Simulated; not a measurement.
# Cu(111) / 2 × (2 Ru(0001), 2 Cu(111)) / Cu(111): do interface resistances add?, part 2 of 2

Aim: resistance against the number of bilayers, first Cu(111) / 2 × (2 Ru(0001), 2 Cu(111)) / Cu(111).

unnamed code; plane-wave DFT, PBE, PAW files; ballistic transport by layer matching (Landauer), zero bias.

So far. Step 2 (With 2 films): The lead's potential steps by 6.4 meV from period to period, small in itself. The program estimates the junction's conductance to 5 % from the k-mesh, 1.5 % from the leads' distance from neutral and 3.4 % from their steps. Step 3 (With 3 films, bilayers 3): The conductance of the junction is 7.5e14 S/m², 3.7 % under the 7.8e14 S/m² of the last finished run, within the error estimates, leads' steps apart, of 5 and 5.7 %.

**4. With 4 films, bilayers 4**

The stack now holds 4 films; the k-mesh follows the cell, and the energies span -0.27 to 0.27 eV.

System of this step: Cu(111) / 4 × (2 Ru(0001), 2 Cu(111)) / Cu(111). The cell holds 22 atoms: 14 Cu and 8 Ru. Its edges and angles: a = 2.556 Å, b = 2.556 Å, c = 48.433 Å, α = 91.5°, β = 88.5°, γ = 120.0°. It derives from Cu and Ru. Regions: lead, 8 atoms (8 Cu); films, 14 atoms (8 Ru and 6 Cu). The structure is stacked along c, and the current runs across the ab planes.

Contents of input.yaml:

```yaml
crystal:
  lattice:
    - [2.5561627297, 0.0, 0.0]
    - [-1.2780813649, 2.2137018601, 0.0]
    - [1.2780813649, -0.73790062, 48.4109612944]
  atoms:
    - { symbol: Cu, position: [0.9928146503, 0.0071853497, 0.0215560492] }
    - { symbol: Cu, position: [0.3117772841, 0.6882227159, 0.0646681477] }
    - { symbol: Cu, position: [0.630739918, 0.369260082, 0.1077802461] }
    - { symbol: Cu, position: [0.9497025518, 0.0502974482, 0.1508923446] }
    - { symbol: Ru, position: [0.2675915641, 0.7324084359, 0.1972253076] }
    - { symbol: Ru, position: [0.5844069549, 0.4155930451, 0.2467791354] }
    - { symbol: Cu, position: [0.9022959672, 0.0977040328, 0.2931120984] }
    - { symbol: Cu, position: [0.221258601, 0.778741399, 0.3362241969] }
    - { symbol: Ru, position: [0.5391476133, 0.4608523867, 0.38255716] }
    - { symbol: Ru, position: [0.8559630041, 0.1440369959, 0.4321109877] }
    - { symbol: Cu, position: [0.1738520164, 0.8261479836, 0.4784439508] }
    - { symbol: Cu, position: [0.4928146503, 0.5071853497, 0.5215560492] }
    - { symbol: Ru, position: [0.8107036626, 0.1892963374, 0.5678890123] }
    - { symbol: Ru, position: [0.1275190533, 0.8724809467, 0.61744284] }
    - { symbol: Cu, position: [0.4454080656, 0.5545919344, 0.6637758031] }
    - { symbol: Cu, position: [0.7643706995, 0.2356293005, 0.7068879016] }
    - { symbol: Ru, position: [0.0822597118, 0.9177402882, 0.7532208646] }
    - { symbol: Ru, position: [0.3990751025, 0.6009248975, 0.8027746924] }
    - { symbol: Cu, position: [0.7169641149, 0.2830358851, 0.8491076554] }
    - { symbol: Cu, position: [0.0359267487, 0.9640732513, 0.8922197539] }
    - { symbol: Cu, position: [0.3548893826, 0.6451106174, 0.9353318523] }
    - { symbol: Cu, position: [0.6738520164, 0.3261479836, 0.9784439508] }
kpoints:
  mp_grid: { grid: [17, 17, 1] }
hamiltonian:
  xc: pbe
scf:
  occupations: { method: fermi_dirac, width: 0.1 }
output:
  transmission:
    leads: [[0, 1]]
    kmesh: [32, 32]
    e_range: [-0.27, 0.27]
    de: 0.036
  write_potential: true
  write_density: true
  volumetric_format: npy
```

Started as:

```bash
$ dft run input.yaml --threads 4 --pin off --max-ram 8192MiB --backend cpu --events-out ev --progress --plain --runs-dir out
```

Numbers of over 12 decimals in the logs are rounded to 6 here.

The program printed:

```text
[...]
Crystal: 22 atoms, lattice volume = 273.937 Å³
Basis set: ecut = 420 eV, 5471 PW (Γ)
Bands: 237, of which v1, the nominal top of the filled ones, is band 197 counted from 1 (196 counted from 0)
Symmetry: 4 space group operations
k-points: 81 of 289
[...]
--- Transmission ---
  basis      : 55 plane waves across, 76 finite elements along
  points     : 273, standing for a mesh of 32 x 32
[...]
filled         : 15.9 meV over the level at which it is neutral
    channels       : 7.880859e-1 a spin
[...]
slowest decay  : 0.0520 /Å at (-0.0938, 0.0938)
  junction   : crystal 0 to crystal 0, 0.70 to 47.02 Å
    transmission   : 5.491310e-1 a spin
[...]
resistance     : 4.3064e-4 Ω µm² beyond half of each lead's own
[key lines of the parts left out:]
SCF converged after 12 iterations
Free energy (F): -139777.773526 eV
Fermi energy:    19.448063 eV
```

Run time: 3.8 min. Hardware: 4 threads of Arm Neoverse V2, shared host; peak memory 3.9 GiB.

This step gave:

```yaml
free_energy: -139777.7735 eV
energy_at_zero_smearing: -139777.5049 eV
fermi_energy: 19.45 eV
conductance_of_the_junction: 7.38e14 S/m²
junction_conductance_per_cell: 0.5386 G₀
estimated_errors_of_the_junction_s_conductance: 0.1, 0, 5.9, 6.4, 1.8 % (energy step, band edges, k-mesh, leads' steps, distance from neutral)
area_resistance_that_the_stack_adds_contact_term_taken_off_spin_by_spin: 0.4306 fΩ m²
```

Per spin. Transmission, zone mean against energy, zero at the Fermi level:

```
energy (eV)  transmission, zone mean
     -0.270                    0.417
     -0.234                    0.401
     -0.198                    0.401
     -0.162                    0.411
     -0.126                    0.449
     -0.090                    0.471
     -0.054                    0.503
     -0.018                    0.531
      0.018                    0.549
      0.054                    0.575
      0.090                    0.591
      0.126                    0.615
      0.162                    0.638
      0.198                    0.663
      0.234                    0.671
      0.270                    0.702
```

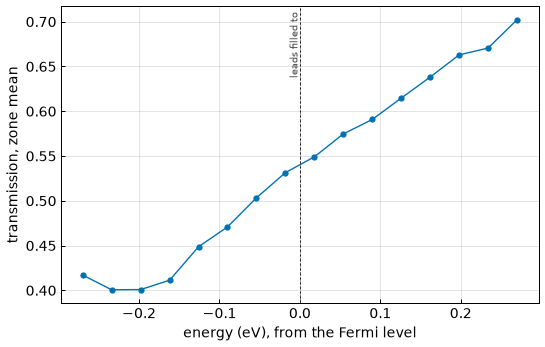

Transmission, zone mean against energy.

The conductance of the junction is 7.4e14 S/m², 1.5 % under the 7.5e14 S/m² of the last finished run, within the error estimates, leads' steps apart, of 5.7 and 5.9 %.

**5. With 5 films, bilayers 5**

The stack now holds 5 films; the k-mesh follows the cell, and the energies span -0.27 to 0.27 eV.

System of this step: Cu(111) / 5 × (2 Ru(0001), 2 Cu(111)) / Cu(111). The cell holds 26 atoms: 16 Cu and 10 Ru. Cell: a = 2.556 Å, b = 2.556 Å, c = 57.402 Å, α = 88.7°, β = 91.3°, γ = 120.0°. It derives from Cu and Ru. Regions: lead, 8 atoms (8 Cu); films, 18 atoms (10 Ru and 8 Cu). The structure is stacked along c, and the current runs across the ab planes.

Contents of input.yaml:

```yaml
crystal:
  lattice:
    - [2.5561627297, 0.0, 0.0]
    - [-1.2780813649, 2.2137018601, 0.0]
    - [-1.2780813649, 0.73790062, 57.3830544243]
  atoms:
    - { symbol: Cu, position: [0.0060618887, 0.9939381113, 0.018185666] }
    - { symbol: Cu, position: [0.3515189994, 0.6484810006, 0.0545569981] }
    - { symbol: Cu, position: [0.6969761101, 0.3030238899, 0.0909283302] }
    - { symbol: Cu, position: [0.0424332208, 0.9575667792, 0.1272996623] }
    - { symbol: Ru, position: [0.3887960876, 0.6112039124, 0.1663882627] }
    - { symbol: Ru, position: [0.7360647105, 0.2639352895, 0.2081941314] }
    - { symbol: Cu, position: [0.0824275772, 0.9175724228, 0.2472827317] }
    - { symbol: Cu, position: [0.4278846879, 0.5721153121, 0.2836540638] }
    - { symbol: Ru, position: [0.7742475547, 0.2257524453, 0.3227426642] }
    - { symbol: Ru, position: [0.1215161776, 0.8784838224, 0.3645485328] }
    - { symbol: Cu, position: [0.4678790444, 0.5321209556, 0.4036371332] }
    - { symbol: Cu, position: [0.8133361551, 0.1866638449, 0.4400084653] }
    - { symbol: Ru, position: [0.1596990219, 0.8403009781, 0.4790970657] }
    - { symbol: Ru, position: [0.5069676448, 0.4930323552, 0.5209029343] }
    - { symbol: Cu, position: [0.8533305116, 0.1466694884, 0.5599915347] }
    - { symbol: Cu, position: [0.1987876223, 0.8012123777, 0.5963628668] }
    - { symbol: Ru, position: [0.5451504891, 0.4548495109, 0.6354514672] }
    - { symbol: Ru, position: [0.8924191119, 0.1075808881, 0.6772573358] }
    - { symbol: Cu, position: [0.2387819787, 0.7612180213, 0.7163459362] }
    - { symbol: Cu, position: [0.5842390894, 0.4157609106, 0.7527172683] }
    - { symbol: Ru, position: [0.9306019562, 0.0693980438, 0.7918058686] }
    - { symbol: Ru, position: [0.2778705791, 0.7221294209, 0.8336117373] }
    - { symbol: Cu, position: [0.6242334459, 0.3757665541, 0.8727003377] }
    - { symbol: Cu, position: [0.9696905566, 0.0303094434, 0.9090716698] }
    - { symbol: Cu, position: [0.3151476673, 0.6848523327, 0.9454430019] }
    - { symbol: Cu, position: [0.660604778, 0.339395222, 0.981814334] }
kpoints:
  mp_grid: { grid: [17, 17, 1] }
hamiltonian:
  xc: pbe
scf:
  occupations: { method: fermi_dirac, width: 0.1 }
output:
  transmission:
    leads: [[0, 1]]
    kmesh: [32, 32]
    e_range: [-0.27, 0.27]
    de: 0.036
  write_potential: true
  write_density: true
  volumetric_format: npy
```

The program printed:

```text
[...]
Crystal: 26 atoms, lattice volume = 324.707 Å³
Basis set: ecut = 420 eV, 6479 PW (Γ)
Bands: 279, of which v1, the nominal top of the filled ones, is band 232 counted from 1 (231 counted from 0)
Symmetry: 4 space group operations
k-points: 81 of 289
[...]
--- Transmission ---
  basis      : 55 plane waves across, 86 finite elements along
  points     : 273, standing for a mesh of 32 x 32
[...]
filled         : 17.3 meV over the level at which it is neutral
    channels       : 7.880859e-1 a spin
[...]
slowest decay  : 0.0526 /Å at (0.0938, 0.0000)
  junction   : crystal 0 to crystal 0, 0.70 to 55.99 Å
    transmission   : 5.683933e-1 a spin
[...]
resistance     : 4.4520e-4 Ω µm² beyond half of each lead's own
[key lines of the parts left out:]
SCF converged after 12 iterations
Free energy (F): -164784.450876 eV
Fermi energy:    19.593387 eV
```

It took 5.1 min on 4 threads; peak memory 5.3 GiB; 19 min of CPU time.

Numbers from this step:

| Item | Value |
| --- | --- |
| free energy | -164784.4509 eV |
| energy at zero smearing | -164784.1229 eV |
| Fermi energy | 19.59 eV |
| lead conductance per cell | 0.7895 G₀ |
| conductance of the junction | 7.30e14 S/m² |
| junction conductance per cell | 0.5330 G₀ |
| estimated errors of the junction's conductance | 0.4, 0, 6.1, 6.7, 2.1 % (energy step, band edges, k-mesh, leads' steps, distance from neutral) |
| area resistance that the stack adds (contact term taken off, spin by spin) | 0.4452 fΩ m² |

Per spin. The transmission, zone mean by energy, zero at the Fermi level:

```
energy (eV)  transmission, zone mean
     -0.270                    0.415
     -0.234                    0.374
     -0.198                    0.375
     -0.162                    0.400
     -0.126                    0.454
     -0.090                    0.462
     -0.054                    0.493
     -0.018                    0.511
      0.018                    0.568
      0.054                    0.541
      0.090                    0.588
      0.126                    0.578
      0.162                    0.650
      0.198                    0.652
      0.234                    0.676
      0.270                    0.702
```

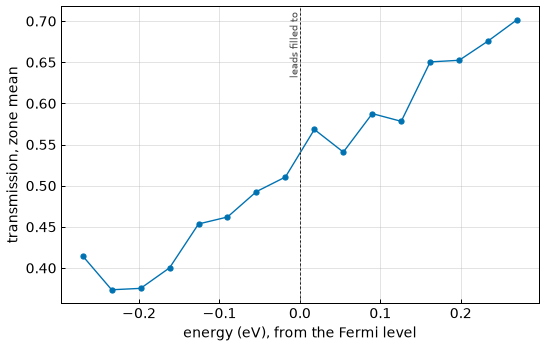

Transmission, zone mean, plotted against energy.

The conductance of the junction is 7.3e14 S/m², 1.1 % under the 7.4e14 S/m² of the last finished run, within the error estimates, leads' steps apart, of 5.9 and 6.1 %.

**6. The ladder**

Times are for 4 threads of Arm Neoverse V2, shared host. Results by setting:

```
no.  bilayers  area resistance that the stack adds (contact term taken off, spin by spin) (fΩ m²)  conductance of the junction (S/m²)     time  memory (GiB)
  1         2                                                                              0.3614                             7.77e14  3.6 min           1.8
  2         3                                                                              0.4104                             7.49e14     58 s           1.8
  3         4                                                                              0.4306                             7.38e14  3.8 min           3.9
  4         5                                                                              0.4452                             7.30e14  5.1 min           5.3
```

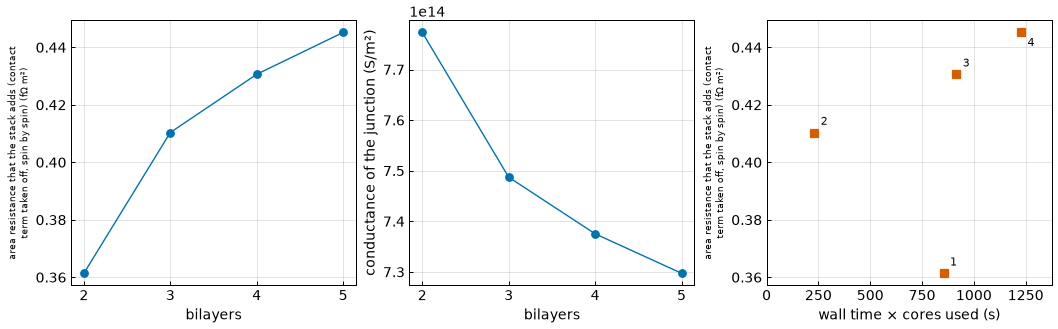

The series as plots; the last panel sets the first result against cost, with the runs numbered as in the table.

**7. With 3 films**

This step: plane-wave DFT, PBE, PAW files; ballistic transport by layer matching (Landauer), zero bias; changed: basis.ecutwfc = "14.7 Ry".

System of this step: Cu(111) / 3 × (2 Ru(0001), 2 Cu(111)) / Cu(111). The cell holds 18 atoms: 12 Cu and 6 Ru. Cell: a = 2.556 Å, b = 2.556 Å, c = 39.439 Å, α = 90.0°, β = 90.0°, γ = 120.0°. It derives from Cu and Ru. Regions: lead, 8 atoms (8 Cu); films, 10 atoms (6 Ru and 4 Cu). The structure is stacked along c, and the current runs across the ab planes.

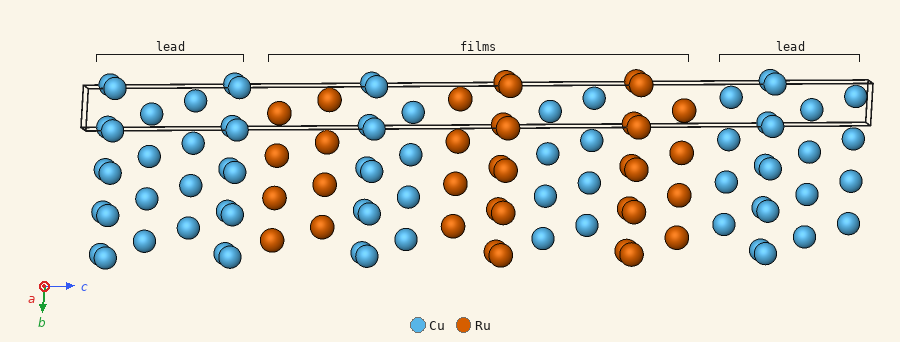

The cell of this step (copper blue, ruthenium orange). 1×4×1 cells are drawn. Some periodic images of atoms are drawn too.

Contents of input.yaml:

```yaml
crystal:
  lattice:
    - [2.5561627297, 0.0, 0.0]
    - [-1.2780813649, 2.2137018601, 0.0]
    - [0.0, 0.0, 39.4388681645]
  atoms:
    - { symbol: Cu, position: [0.0, 0.0, 0.0264599141] }
    - { symbol: Cu, position: [0.3333333333, 0.6666666667, 0.0793797424] }
    - { symbol: Cu, position: [0.6666666667, 0.3333333333, 0.1322995706] }
    - { symbol: Cu, position: [0.0, 0.0, 0.1852193988] }
    - { symbol: Ru, position: [0.3333333333, 0.6666666667, 0.242092818] }
    - { symbol: Ru, position: [0.6666666667, 0.3333333333, 0.3029198282] }
    - { symbol: Cu, position: [0.0, 0.0, 0.3597932475] }
    - { symbol: Cu, position: [0.3333333333, 0.6666666667, 0.4127130757] }
    - { symbol: Ru, position: [0.6666666667, 0.3333333333, 0.4695864949] }
    - { symbol: Ru, position: [0.0, 0.0, 0.5304135051] }
    - { symbol: Cu, position: [0.3333333333, 0.6666666667, 0.5872869243] }
    - { symbol: Cu, position: [0.6666666667, 0.3333333333, 0.6402067525] }
    - { symbol: Ru, position: [0.0, 0.0, 0.6970801718] }
    - { symbol: Ru, position: [0.3333333333, 0.6666666667, 0.757907182] }
    - { symbol: Cu, position: [0.6666666667, 0.3333333333, 0.8147806012] }
    - { symbol: Cu, position: [0.0, 0.0, 0.8677004294] }
    - { symbol: Cu, position: [0.3333333333, 0.6666666667, 0.9206202576] }
    - { symbol: Cu, position: [0.6666666667, 0.3333333333, 0.9735400859] }
kpoints:
  mp_grid: { grid: [17, 17, 1] }
hamiltonian:
  xc: pbe
scf:
  occupations: { method: fermi_dirac, width: 0.1 }
output:
  transmission:
    leads: [[0, 1]]
    kmesh: [32, 32]
    e_range: [-0.27, 0.27]
    de: 0.036
  write_potential: true
  write_density: true
  volumetric_format: npy
basis:
  ecutwfc: "14.7 Ry"
```

The program printed:

```text
Warning: basis.ecutwfc = 200.003689 eV is below the records' recommended 420 eV, and the density's cutoff is lower with it unless basis.ecutrho_ratio is high enough to keep the records' density cutoff: compare with a run at a higher cutoff
Warning: basis.ecutrho_ratio 4 (ecutrho = 800.014756 eV, dense FFT grid 12×12×192): the grid does not resolve the core-correction charge of Cu (measure 0.10 e/Å^2.5); warned from 0.08. The energy and each atom's force then go with where the atoms sit on the grid: [figures from the program's tests cut] If this deck is also warned that a cutoff or its ratio is below what is recommended, mend that before anything below. [...]
[...]
Crystal: 18 atoms, lattice volume = 223.168 Å³
Basis set: ecut = 200.003689 eV, 1333 PW (Γ)
Bands: 195, of which v1, the nominal top of the filled ones, is band 162 counted from 1 (161 counted from 0)
Symmetry: 12 space group operations
[...]
k-points: 33 of 289
[...]
SCF iter   1: F=—  HF=-114567.273456 eV  |F-HF|=—  |Δ(HF+E_count)|=         —  Δρ=2.05e-1  dr2=5.73e1  ethr=1.77e-3  ⟨swp⟩=4.8  Hψ=18172  notcnv=0  defer=114
[...]
SCF iter  12: F=-114530.365363 eV  HF=-114530.365363 eV  |F-HF|=8.19e-9  |Δ(HF+E_count)|=   1.39e-8  Δρ=1.55e-6  dr2=1.13e-8  ethr=3.09e-11  ⟨swp⟩=7.1  Hψ=17392  notcnv=0
SCF 1 converged in 12 iterations: F = -114530.365363 eV  dr2 = 1.13e-8
[...]
transmission: 561 of 5610 steps passed
transmission: 1122 of 5610 steps passed
[...]
transmission: 5610 of 5610 steps passed
SCF converged after 12 iterations
Free energy (F): -114530.365363 eV
[...]
Internal energy: -114529.946708 eV  (E = F + TS)
E sigma→0 (E₀):  -114530.156036 eV
Entropy (-TS):   -0.418655 eV (-23.259 meV/atom)
Fermi energy:    18.539877 eV
[...]
--- Band table (eV; the first three rows and the last of 33) ---
  k-point 0: bands = [... 158 lower, 16.7550, 16.7550, 16.8156, 16.8156, 16.8584, 16.8584, 17.0209, 17.8716, ... 29 higher]
  k-point 1: bands = [... 158 lower, 16.8028, 16.8050, 16.8178, 16.9145, 16.9722, 16.9892, 17.1875, 17.7283, ... 29 higher]
  k-point 2: bands = [... 158 lower, 17.0944, 17.1102, 17.1323, 17.2734, 17.3061, 17.3338, 17.3954, 17.5774, ... 29 higher]
  k-point 32: bands = [... 158 lower, 18.7581, 18.8612, 18.9188, 19.0102, 21.6939, 21.7059, 21.8579, 22.2006, ... 29 higher]
--- Transmission ---
  basis      : 19 plane waves across, 55 finite elements along
  points     : 102, standing for a mesh of 32 x 32
[...]
filled         : 265.5 meV over the level at which it is neutral
    channels       : 8.466797e-1 a spin
[...]
slowest decay  : 0.0196 /Å at (0.0312, 0.0312)
  junction   : crystal 0 to crystal 0, 0.70 to 38.05 Å
    transmission   : 5.066243e-1 a spin
[...]
resistance     : 5.6669e-4 Ω µm² beyond half of each lead's own
```

Run time: 26 s. Hardware: 4 threads; peak memory 0.91 GiB; 88 s of CPU time.

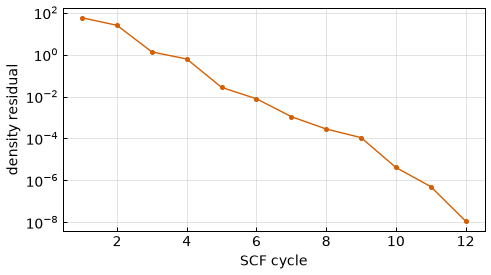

Residual by cycle in this run.

The run finished with changed settings (basis.ecutwfc = "14.7 Ry"); it serves as a test.

The two runs compared:

```
                                                                          quantity    this run   sound run  difference
                                                                  free energy (eV)  -114530.37  -114771.10         241
                                                      energy at zero smearing (eV)  -114530.16  -114770.89         241
                                                                 Fermi energy (eV)      18.540      19.238      -0.698
                                                step of the lead's potential (meV)         9.6         6.2        3.40
                                          ballistic conductance of the lead (S/m²)    1.163e15    1.081e15      8.2e13
                                                    lead conductance per cell (G₀)     0.84936     0.78940      0.0600
                                                conductance of the junction (S/m²)    7.010e14    7.487e14     -4.8e13
                                                junction conductance per cell (G₀)     0.51194     0.54681     -0.0349
area resistance that the stack adds (contact term taken off, spin by spin) (fΩ m²)     0.56669     0.41038       0.156
```

The two runs differ clearly in the step of the lead's potential: 9.6 meV against 6.2 meV.

**8. Outcome**

```
area resistance, 2 films : 0.361 fΩ m²
area resistance, 3 films : 0.410 fΩ m²
area resistance, 4 films : 0.431 fΩ m²
area resistance, 5 films : 0.445 fΩ m²
```

In words: The stack adds 0.36 fΩ m² with 2 films and 0.45 fΩ m² with 5. From 3 films on no step exceeds the two runs' error estimates together, so further interfaces add little that these runs resolve. Atoms sit on ideal sites and aren't relaxed. Ru(0001) is compressed by 5.5 % in plane to fit Cu(111), at its own atomic volume.

[Logs are printed without paths, hosts, clocks, repeated set-up lines and the standing remarks that a program may print on its own settings, such as how far it seeks lower states.]

[Hosts, paths, dates, database ids (printed as entryN), source tags and the programs' standing remarks are cut or masked in the printed files.]
